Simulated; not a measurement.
System: a (100) slab cut from CmBi (Fm-3m), unrelaxed, ended by CmBi planes, 8 atoms in the cell.

```
Cm Bi
1.0
     4.58214    0.00000    0.00000
     0.00000    4.58214    0.00000
     0.00000    0.00000   24.72019
Cm Bi
4 4
Direct
  0.00000 0.00000 0.30340
  0.50000 0.50000 0.43447
  0.00000 0.00000 0.56553
  0.50000 0.50000 0.69660
  0.50000 0.50000 0.30340
  0.00000 0.00000 0.43447
  0.50000 0.50000 0.56553
  0.00000 0.00000 0.69660
```

Method: DFT PBE+U, scalar-relativistic, plane waves, PAW, Ueff = 4 eV on Cm f, spin-polarised, 6×6×1 k mesh, Gaussian smearing of 0.1 eV.

What does the potential across the slab give for the work function?

The work function is 3.54 eV, the same on both faces. The two vacuum levels agree, so the slab has no net dipole along its normal. The outermost atoms are 9.7 Å apart, which leaves 15.0 Å of vacuum in a cell 24.7 Å high.

The run may have settled in a state above the lowest, so this need not be the ground state. The atoms aren't at rest in this cell (largest force 0.6 eV/Å), so the relaxed material can differ. Spin-orbit coupling is left out, which matters for Cm and Bi.

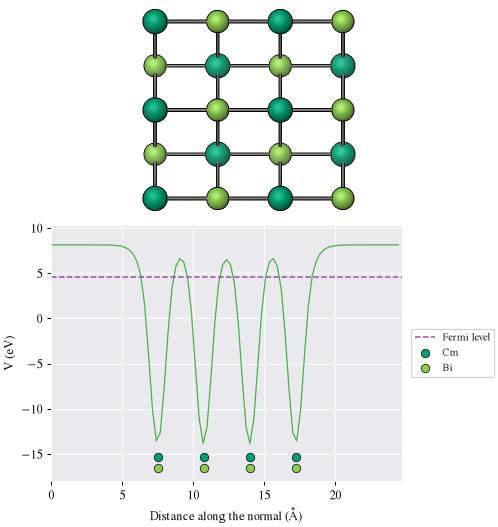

Plane-averaged electrostatic potential energy of an electron across the slab; circles at the bottom mark the heights of the atoms. The structure is drawn too.

Timing: the PBE+U single point behind this (8 atoms in its input) needed 51 s (wall time) on 4 threads of Intel Xeon Platinum 8259CL (Skylake/Cascade Lake), with a peak memory of 1.9 GiB. The command was `dft run input.yaml --threads 4 --pin off --max-ram 10240MiB --backend cpu --events-out ev --progress --plain --runs-dir out`. The host was shared with other jobs. The program was a development build.
